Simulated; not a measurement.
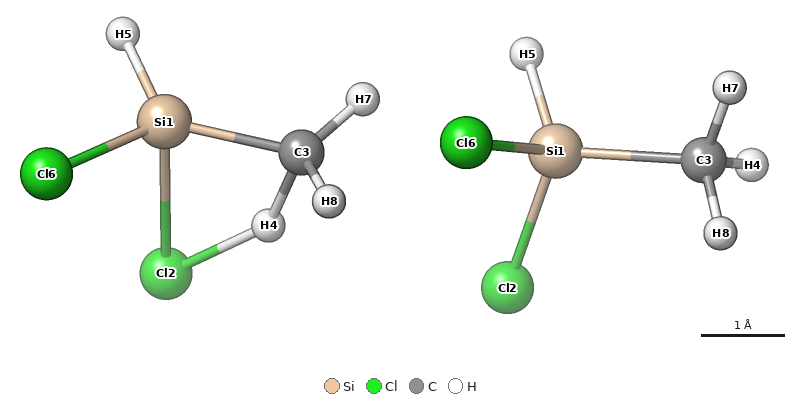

Two geometries of CH4Cl2Si (started from a transition state, displaced along its imaginary mode), drawn at one scale. One is the start of a relaxation, the other its converged end. The picture is a ball-and-stick view, seen from a free direction.

Theory: RKS PBE0-D4/def2-TZVP. (force threshold 0.005 eV/Å; at most 200 steps)

Which geometry has the lower energy?

The right one is the relaxed one. The atom that moves furthest after the best rigid fit is H4 (1.26 Å). By element the largest moves are H 1.26 Å, Cl 0.79 Å, Si 0.50 Å, C 0.18 Å. Some distances before and after: Cl2–H4 1.680 → 3.364 Å, Si1–H4 1.920 → 2.448 Å, Si1–Cl2 2.487 → 2.049 Å, C3–H4 1.338 → 1.093 Å. Among the angles between lasting bonds that change: Si1–C3–H4 76.5° → 110.1°, Cl2–Si1–C3 85.1° → 109.8°, C3–Si1–Cl6 122.8° → 109.8°. Over 13 accepted moves (15 points after the start) the energy falls by 64.3 kcal/mol. The largest force component goes from 2.3 to 0.0029 eV/Å. The line search rejected the trial steps at points 8, 12 of the run, counted from 0.

Run time: the PBE0-D4/def2-TZVP run behind this (8 atoms in its input) took 34 s on 4 threads of Intel Xeon Platinum 8375C. The command was `dft run in.yaml --threads 4 --pin off --events-out ev --progress --plain --max-ram 9574MiB`. The host was shared, so the time is rough. The program was a development build.
